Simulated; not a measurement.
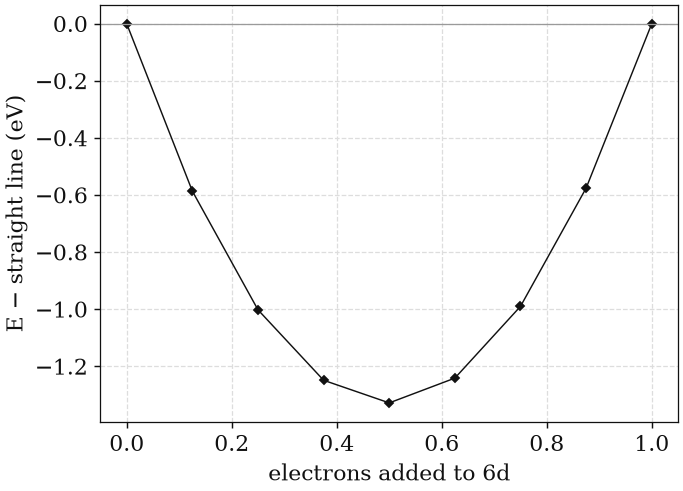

Theory: scalar-relativistic Kohn-Sham, r2SCAN, spin-unpolarised, spherical densities, finite nucleus (computed with the in-house radial solver). The occupation of the 6d shell is varied from Db⁴⁺ ([Rn] 5f14 6d1) to Db³⁺ ([Rn] 5f14 6d2), with spherical fractional occupations. The plot shows the total energy less the straight line between the end points.

**What does the shape say about the method?**

The curve is convex (below the straight line), with the largest deviation among the points computed, −1.33 eV, at 0.5. The end points differ by 32.3 eV, the energy to take the electron out. Convexity is the mark of the delocalisation error, which puts fractional charges too low; for p, d and f shells the spherical spreading of the fraction adds to it.

Time and hardware: 9 timed runs behind this needed 0.16 to 0.17 s of wall time each (median 0.17 s), on one thread (processor not recorded).
